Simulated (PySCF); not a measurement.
**Spin–spin coupling calculation, with input and output: C2H8O4Si**

The run: spin–spin coupling calculation of C2H8O4Si, SMILES CCO[Si](O)(O)O. Method and program: PBE0/3-21G indirect spin-spin coupling, non-relativistic, gas phase (PySCF 2.14.0).

The geometry comes from this level: GFN2-xTB. Figures and captions count atoms from 1; the log counts them from 0 in places.

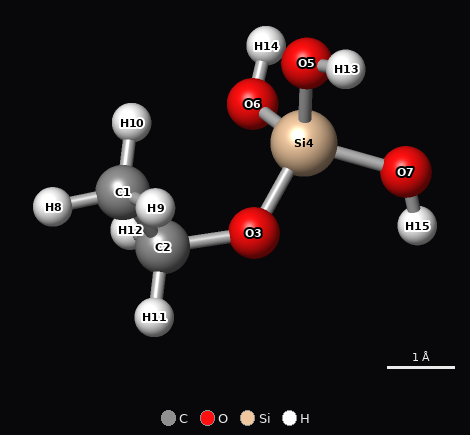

Fig. 1: The input geometry (ball-and-stick view, seen at a tilt; atoms are numbered from 1 in the order of the input). Bond lengths as drawn: C–C 1.52 Å, C–H 1.09 Å, C–O 1.41 Å, H–O 0.95 Å and O–Si 1.62 to 1.63 Å.

## The input
```
{"job": {"kind": "j", "xc": "PBE0", "basis": "3-21G"}, "charge": 0, "multiplicity": 1}
C      1.816466    -0.724371     0.551106
C      1.338687    -0.080005    -0.741215
O      0.258862     0.795538    -0.536552
Si    -1.238850     0.419570    -0.047590
O     -1.421850     0.020737     1.519921
O     -1.728367    -0.871364    -0.905902
O     -2.112995     1.771913    -0.275760
H      2.672884    -1.362962     0.352968
H      2.101088     0.041995     1.267445
H      1.014475    -1.319305     0.978778
H      2.137007     0.523369    -1.185790
H      1.039329    -0.855917    -1.453455
H     -1.376253     0.715581     2.170440
H     -2.518028    -1.331277    -0.635113
H     -1.986869     2.264488    -1.081194
```

The first line tells a small driver script what to run in PySCF; the rest is the geometry in Å.

Machine: 1 CPU thread, shared host.

Run as:
```bash
OMP_NUM_THREADS=1 python <driver script> task.json out
```

## The program's output
```
coarse grid: 13104 points
cycle   1  E = -667.0998103624  dE =  8.562e-01  |g| = 1.164e+00  |ddm| = 3.478e+00
cycle   2  E = -667.0244593418  dE =  7.535e-02  |g| = 1.357e+00  |ddm| = 1.784e+00
cycle   3  E = -667.3346557122  dE = -3.102e-01  |g| = 4.289e-02  |ddm| = 9.801e-01
cycle   4  E = -667.3348060291  dE = -1.503e-04  |g| = 3.434e-02  |ddm| = 6.365e-02
cycle   5  E = -667.3350372933  dE = -2.313e-04  |g| = 5.076e-03  |ddm| = 3.103e-02
cycle   6  E = -667.3350420177  dE = -4.724e-06  |g| = 1.197e-03  |ddm| = 5.521e-03
final grid: 122152 points
cycle   7  E = -667.4002812262  dE = -2.676e-05  |g| = 6.606e-03  |ddm| = 1.525e-02
cycle   8  E = -667.4002769275  dE =  4.299e-06  |g| = 8.374e-03  |ddm| = 1.177e-02
cycle   9  E = -667.4002897441  dE = -1.282e-05  |g| = 7.176e-04  |ddm| = 6.766e-03
cycle  10  E = -667.4002898471  dE = -1.030e-07  |g| = 1.806e-04  |ddm| = 8.254e-04
cycle  11  E = -667.4002898530  dE = -5.914e-09  |g| = 4.125e-05  |ddm| = 1.650e-04
cycle  12  E = -667.4002898533  dE = -2.974e-10  |g| = 1.225e-05  |ddm| = 4.211e-05
```

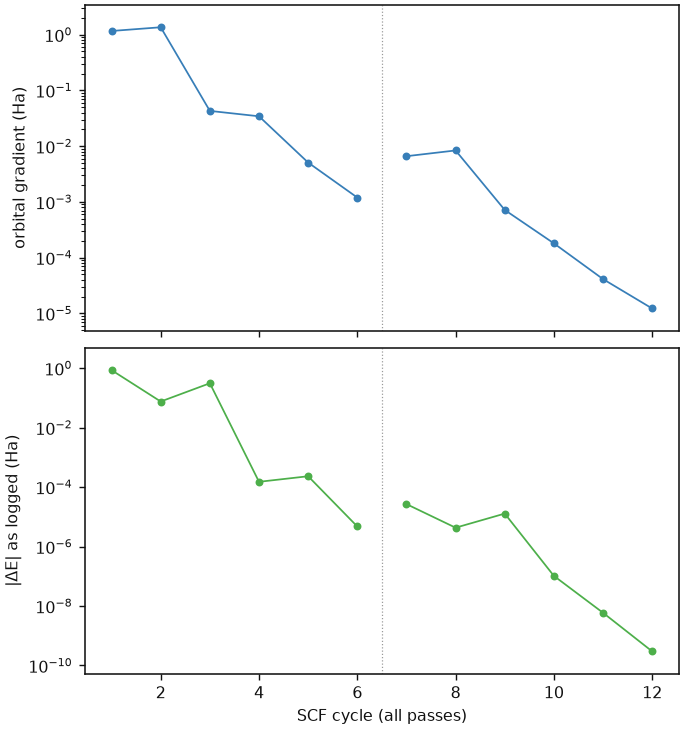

Fig. 2: Convergence of the self-consistent field: orbital gradient and size of the energy change against the SCF cycle. The dotted line marks the change from a coarse to the final integration grid. The first 6 cycles use a coarse grid, the final grid takes over at cycle 7, and the field converges after 12 cycles in all.

```
converged SCF energy = -667.4002898533

Indirect spin-spin couplings (Hz)
  i      j    bonds     total        FC       PSO       DSO        SD
  0 C    1 C    1     29.184    29.229    -0.268     0.223         -
  0 C    2 O    2     -0.764    -0.946     0.203    -0.021         -
  0 C    3 Si   3      0.103     0.095     0.017    -0.014     0.005
  0 C    7 H    1     96.661    94.650     1.245     0.767         -
  0 C    8 H    1    100.092    98.101     1.173     0.819         -
  0 C    9 H    1    100.622    98.625     1.128     0.870         -
  0 C   10 H    2     -2.495    -2.436     0.085    -0.144         -
  0 C   11 H    2     -1.550    -1.514     0.060    -0.097         -
  0 C   13 H    5     -0.184     0.019     0.066    -0.269         -
  0 C   14 H    5     -0.213    -0.003     0.083    -0.292         -
  1 C    2 O    1     13.070    14.314    -1.061    -0.184         -
  1 C    3 Si   2      1.494     1.271     0.224     0.007    -0.008
  1 C    4 O    3      0.168     0.123     0.025     0.020         -
  1 C    5 O    3     -0.435    -0.437     0.011    -0.009         -
  1 C    6 O    3      0.211     0.130     0.026     0.055         -
  1 C    7 H    2     -0.937    -1.016     0.143    -0.065         -
  1 C    8 H    2     -5.136    -5.144     0.054    -0.046         -
  1 C    9 H    2     -5.112    -5.128     0.011     0.004         -
  1 C   10 H    1    111.025   109.598     0.325     1.102         -
  1 C   11 H    1    109.490   108.010     0.327     1.153         -
  1 C   12 H    4     -0.209     0.017     0.071    -0.297         -
  1 C   13 H    4     -0.353    -0.017     0.095    -0.432         -
  1 C   14 H    4     -0.325    -0.111     0.048    -0.262         -
  2 O    3 Si   1    -10.791    -5.950    -5.045     0.116     0.088
  2 O    7 H    3     -4.583    -4.776    -0.003     0.196         -
  2 O    8 H    3     -0.749    -0.592    -0.071    -0.086         -
  2 O    9 H    3     -1.055    -0.925    -0.057    -0.072         -
  2 O   10 H    2     -7.946    -7.267    -0.633    -0.047         -
  2 O   11 H    2     -1.745    -1.244    -0.464    -0.037         -
  2 O   12 H    3      0.465     0.328     0.016     0.121         -
  2 O   13 H    3     -0.619    -1.125     0.107     0.399         -
  2 O   14 H    3      0.910     0.873     0.109    -0.072         -
  3 Si   4 O    1    -11.894    -7.015    -5.186     0.097     0.210
  3 Si   5 O    1     -9.962    -5.084    -5.179     0.097     0.204
  3 Si   6 O    1     -9.868    -5.041    -5.134     0.095     0.211
  3 Si   7 H    4      0.396     0.263    -0.058     0.182     0.008
  3 Si   8 H    4      0.163     0.120     0.034     0.005     0.005
  3 Si   9 H    4     -0.191    -0.126     0.152    -0.248     0.031
  3 Si  10 H    3     -7.527    -7.530    -0.208     0.299    -0.089
  3 Si  11 H    3     -0.433    -0.551     0.157    -0.053     0.013
  3 Si  12 H    2      0.359    -0.909     1.005     0.292    -0.030
  3 Si  13 H    2     -0.391    -1.652     0.988     0.307    -0.035
  3 Si  14 H    2      0.190    -1.053     0.968     0.307    -0.033
  4 O    9 H    5     -0.341    -0.271     0.161    -0.231         -
  4 O   10 H    4     -0.320    -0.473    -0.035     0.188         -
  4 O   12 H    1    -54.805   -43.722   -10.278    -0.805         -
  4 O   13 H    3      0.999     0.887     0.131    -0.019         -
  4 O   14 H    3     -0.300    -0.829     0.104     0.424         -
  5 O   12 H    3     -0.310    -0.838     0.106     0.421         -
  5 O   13 H    1    -56.417   -45.333   -10.283    -0.801         -
  5 O   14 H    3      0.580     0.382     0.039     0.159         -
  6 O    9 H    5      0.152    -0.025     0.012     0.165         -
  6 O   10 H    4      0.186     0.040    -0.009     0.155         -
  6 O   12 H    3      0.977     0.864     0.132    -0.018         -
  6 O   13 H    3      0.568     0.369     0.039     0.160         -
  6 O   14 H    1    -55.550   -44.407   -10.347    -0.796         -
  7 H    8 H    2    -14.038   -12.751     1.106    -2.393         -
  7 H    9 H    2    -14.052   -12.857     1.077    -2.271         -
  7 H   10 H    3      1.452     1.637     0.156    -0.341         -
  7 H   11 H    3      1.278     1.383     0.116    -0.221         -
  7 H   12 H    6     -0.694    -0.010     0.381    -1.065         -
  7 H   13 H    6     -0.725     0.027     0.344    -1.096         -
  7 H   14 H    6     -0.796    -0.023     0.358    -1.131         -
  8 H    9 H    2    -13.099   -12.089     1.000    -2.010         -
  8 H   10 H    3      3.346     3.514     0.130    -0.297         -
  8 H   11 H    3      8.306     9.877     1.034    -2.605         -
  8 H   12 H    6      0.278     0.007    -0.190     0.460         -
  8 H   13 H    6     -0.969     0.001     0.381    -1.351         -
  8 H   14 H    6     -0.698    -0.006     0.222    -0.914         -
  9 H   10 H    3      8.575    10.157     1.025    -2.607         -
  9 H   11 H    3      3.764     3.706     0.020     0.038         -
  9 H   12 H    6     -0.215     0.010    -0.045    -0.181         -
  9 H   13 H    6     -0.290     0.004    -0.006    -0.289         -
  9 H   14 H    6     -1.051    -0.004     0.298    -1.346         -
 10 H   11 H    2    -11.323   -10.503     0.902    -1.723         -
 10 H   12 H    5     -0.889    -0.004     0.368    -1.253         -
 10 H   13 H    5     -1.373     0.001     0.564    -1.938         -
 10 H   14 H    5     -0.398     0.001     0.108    -0.506         -
 11 H   12 H    5     -1.243     0.005     0.437    -1.685         -
 11 H   13 H    5     -1.038    -0.017     0.252    -1.273         -
 11 H   14 H    5     -0.561     0.030     0.140    -0.731         -
 12 H   13 H    4     -2.184    -0.324     0.494    -2.354         -
 12 H   14 H    4     -2.188    -0.317     0.499    -2.370         -
 13 H   14 H    4     -1.491     0.032     0.418    -1.941         -
```

## Results in brief

- outcome: converged
- total energy: −667.400290 hartree
- HOMO: −7.72 eV
- LUMO: 1.96 eV
- dipole moment: 0.29 D
- wall time: 15 s
- peak memory: 0.57 GiB

## Remarks

Settings chosen away from the usual ones: PBE0/3-21G.

Hardware: one thread of Arm Neoverse N1. The machine was shared with other jobs.
